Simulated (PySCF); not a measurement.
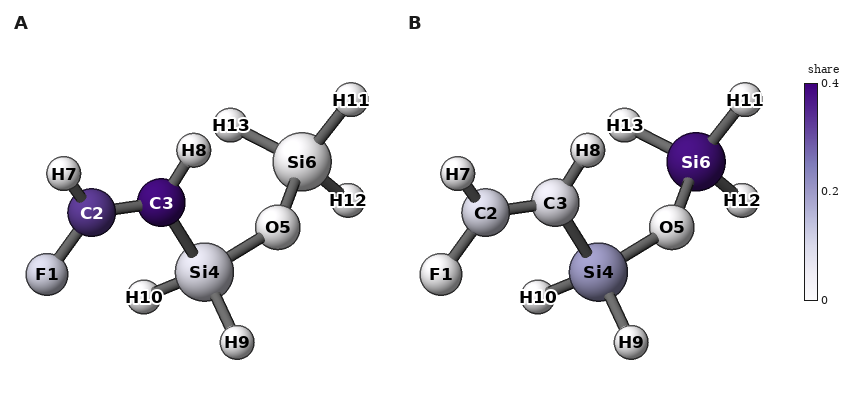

Each panel colours the atoms by their Löwdin share in one orbital (up to four of the largest shares; other atoms are shown as zero). The geometry was computed by an optimisation with PBE0-D3(BJ)/def2-SVP. No frequency run is at hand to confirm it as a minimum. Method: HF/def2-SVPD (PySCF 2.14.0).

The panels show the HOMO, LUMO, in some order. Which is which?

A: HOMO, −10.55 eV; C3 0.38, C2 0.32, F1 0.10, Si4 0.07
B: LUMO, 2.35 eV; Si6 0.38, Si4 0.19, C2 0.09, C3 0.06

Run time: the TDDFT HF/def2-SVPD run behind this (13 atoms in its input) took 9.8 s of wall time on one thread of Intel Xeon 6975P-C, with a peak memory of 0.74 GiB. The host was shared with other jobs.
